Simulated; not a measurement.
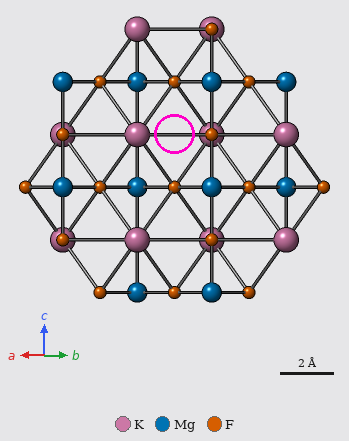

Perfect KMgF₃. The picture is a ball-and-stick view of the atoms within 6.0 Å of one point, in a slice 5.0 Å thick across the line of sight, seen along [110].

Level of theory: DFT, PBEsol, PAW, plane waves. Set-up: plane-wave cutoff 420 eV; k-point mesh 1 × 1 × 1; mesh shifted by (0.25, 0.25, 0.25); no spin polarisation. Fermi-Dirac smearing of 0.01 eV. A uniform background neutralises the charged cell. The axes drawn are those of the host's conventional cell.

An extra nitrogen atom is put between the host's atoms (an interstitial) at the ringed place, in charge state −1. The supercell has 40 sites, and the atoms are relaxed at the host's cell.

Predict the relaxed surroundings of the defect.

Answer. The N atom starts at a place that has, in the undisturbed host, about 2 K at 1.99 to 2.00 Å, 4 F at 1.99 to 2.00 Å around it and ends with 1 F at 1.56 Å. Of the host's atoms, a fluorine atom moves furthest from its site, by 1.46 Å. The N atom itself moves about 1.92 Å from where it was put, the exact value depending on how a shift of the host is counted.

The relaxed defect, seen from the same direction:

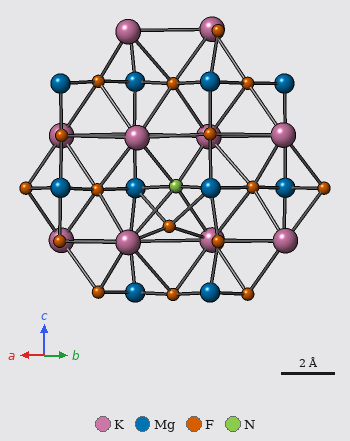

Limits of the set-up: the periodic images lie only 8.0 Å apart, so the values are limited by the cell's size; the cell is charged, on a uniform background, and energies carry no finite-size correction.

The PBEsol relaxation behind this (41 atoms in its input) took 16 s of wall time on one NVIDIA GB300 GPU, with 8 threads of Arm Neoverse V2. Command: `dft run in.yaml --threads 8 --pin off --max-ram 118750MiB --runs-dir r --events-out ev --progress --plain --backend cuda --devices 0,`. The machine was shared, and the program was a development build.
